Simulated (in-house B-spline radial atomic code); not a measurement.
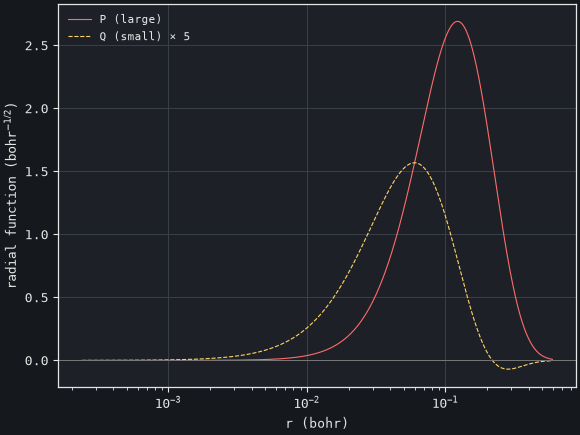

Po⁵⁷⁺ (Z = 84, 27 electrons) in the configuration [Ar] 3d9 (3d3/2: 3, 3d5/2: 6). Computed with an in-house B-spline radial code: Dirac-Hartree-Fock, average of configuration, Fermi nucleus, basis-set limit.

The plot shows the large and small radial components of one occupied spinor.

Q: Which spinor (n, l, j) is it?

Answer: It is 3d3/2. The spinor has κ = 2: the large component has l = 2 and 0 radial nodes, the small one has l = 1. The small component carries 0.75 % of the norm; ⟨r⟩ = 0.146 bohr and the eigenvalue is −6074 eV. The nodes of P give n − l − 1 and its extent picks the shell; Q has as many nodes as P for κ < 0 and one more for κ > 0.

Run time: the calculation behind this needed 0.3 s of wall time on one thread (processor not recorded).
